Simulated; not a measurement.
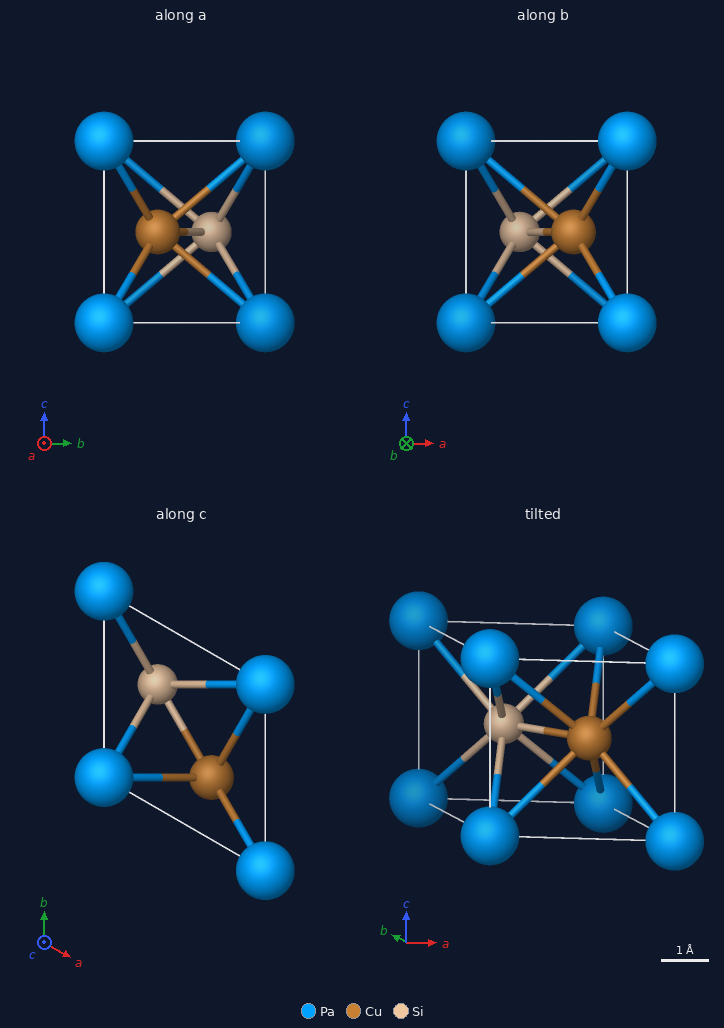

We look at a ball-and-stick model of the crystal along the a axis, along the b axis, along the c axis and slightly off an axis. The conventional unit cell is outlined; an atom on or near a face, edge or corner is repeated at each equivalent position.

Lattice parameters: a = 3.9845 Å, b = 3.9845 Å, c = 3.8892 Å, α = 90.000°, β = 90.000°, γ = 120.000°.

> Reconstruct the structure as a CIF in P1 with every atom of the cell.

```cif
data_structure
_symmetry_space_group_name_H-M 'P 1'
_symmetry_Int_Tables_number 1
_cell_length_a 3.9845
_cell_length_b 3.9845
_cell_length_c 3.8892
_cell_angle_alpha 90.000
_cell_angle_beta 90.000
_cell_angle_gamma 120.000
_cell_volume 53.47
loop_
_atom_site_label
_atom_site_type_symbol
_atom_site_fract_x
_atom_site_fract_y
_atom_site_fract_z
_atom_site_occupancy
Pa1 Pa 0.0000 0.0000 0.0000 1
Cu1 Cu 0.6667 0.3333 0.5000 1
Si1 Si 0.3333 0.6667 0.5000 1
```

The cell started as a structure type filled with these elements by a generator (whether the compound takes this form wasn't checked). It was relaxed at fixed volume with DFT PBEsol, scalar-relativistic, plane waves, PAW.

A run of the PBEsol fixed-volume relaxation behind this (3 atoms in its input) needed 35 s on 4 threads of Intel Xeon Platinum 8259CL (Skylake/Cascade Lake). Command: `dft run input.yaml --threads 4 --pin off --max-ram 4096MiB --backend cpu --events-out ev --progress --plain --runs-dir out`. The host was shared, and the program was a development build.
